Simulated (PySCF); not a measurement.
## Electronic structure of C$_{4}$N$_{4}$O$_{4}$Ta (charge +1) in real space

Input

```
mol = gto.M(atom='''
Ta     0.00000    -0.00000     0.00000
N      1.11461     1.11461     1.11461
C      1.82876     1.82876     1.82876
O      2.50123     2.50123     2.50123
N     -1.11461    -1.11461     1.11461
C     -1.82876    -1.82876     1.82876
O     -2.50123    -2.50123     2.50123
N      1.11461    -1.11461    -1.11461
C      1.82876    -1.82876    -1.82876
O      2.50123    -2.50123    -2.50123
N     -1.11461     1.11461    -1.11461
C     -1.82876     1.82876    -1.82876
O     -2.50123     2.50123    -2.50123''',
    basis={'Ta': 'def2-SVP', 'N': 'def2-SVP', 'C': 'def2-SVP', 'O': 'def2-SVP'},
    ecp={'Ta': 'def2-SVP'},
    charge=1, spin=0)
mf = dft.RKS(mol, xc='B88,P86')
mf.grids.atom_grid = (75, 302)  # f atoms: at least (60, 302), unpruned
mf = mf.density_fit()  # Ta def2-universal-JKFIT, N def2-universal-JKFIT, C def2-universal-JKFIT, O def2-universal-JKFIT
mf.conv_tol = 1e-09; mf.max_cycle = 55
mf.kernel(dm0)
```

Command:

```sh
OMP_NUM_THREADS=4 python run.py
```

Core potentials replace the inner electrons of Ta.

Computed with RKS BP86, Ta def2-SVP with ECP60, N def2-SVP, C def2-SVP, O def2-SVP; non-relativistic Hamiltonian with scalar-relativistic core potentials where named; density fitting in PySCF.

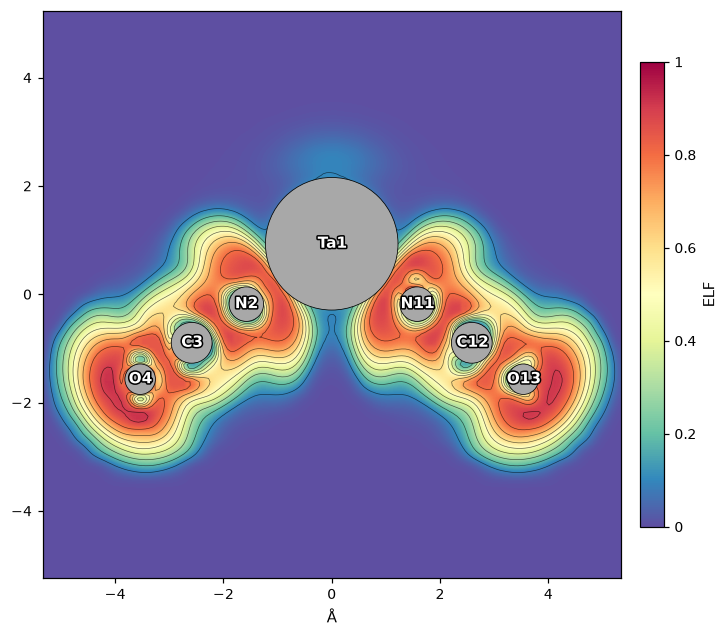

Figure 1. Electron localisation function on the plane of atoms N2, Ta1 and N11. Grey discs cover the atomic cores.

Question: What do the fields say about this system?

Answer: The plane passes through Ta, N, C and O nuclei.
C–O (1.16 Å): the ELF peaks at about 0.85 between the atoms; a short, multiple covalent bond.
C–N (1.24 Å): the ELF peaks at about 0.85 between the atoms: a short, multiple covalent bond.
Ta–N (1.93 Å): the ELF peaks at about 0.85 in the valence shell of N, 0.6 Å from its nucleus, and drops to about 0.25 between the two atoms.
The ELF also peaks beside O4 and O13, away from the bonds: lone-pair regions.

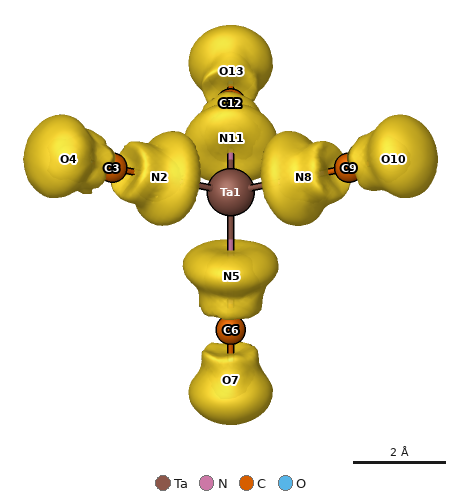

Figure 2. Isosurface of the electron localisation function at 0.75 (yellow), seen from one side. Only the valence region is drawn (cores and ρ < 0.01 e/Å³ removed).

Question: Identify the bonds, lone pairs and shells in this picture.

Answer: The ELF exceeds this value in four regions on N in which the atom's valence shell and bonds are merged and four regions on O in which the atom's valence shell and bonds are merged.

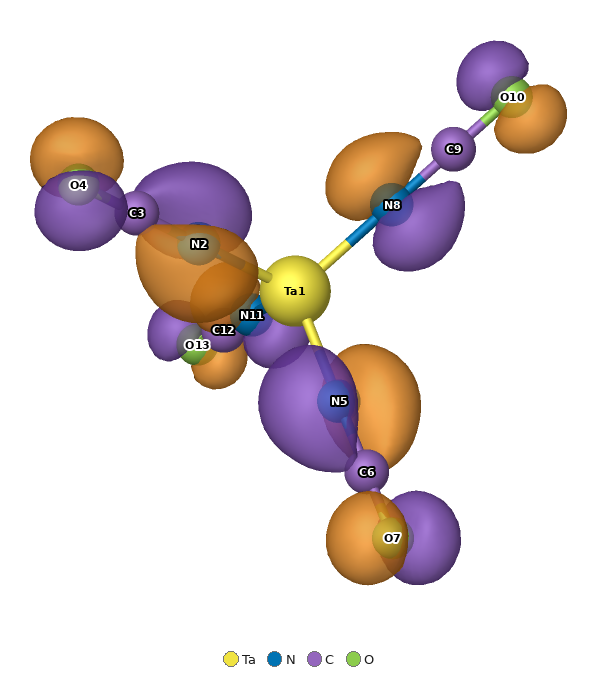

Figure 3. The HOMO at ±0.1 Å⁻³ᐟ² (orange and purple are the two phases), seen at a tilt.

Question: What is the character of this orbital?

Answer: It lies mainly on N2 (about 20 %), N5 (about 20 %), O7 (about 10 %), O4 (about 10 %), O10 (about 10 %), O13 (about 5 %), N8 (about 5 %) and N11 (about 5 %); largely a combination of lone pairs on N2, N5, O7, O4, O10, O13, N8 and N11. It is one of a degenerate set, so its orientation is arbitrary. Its energy is −12.25 eV.

Run time: the PySCF run behind this (13 atoms in its input) took 36 s on 4 threads of Arm Neoverse V2. The host was shared with other jobs, which can slow a run.
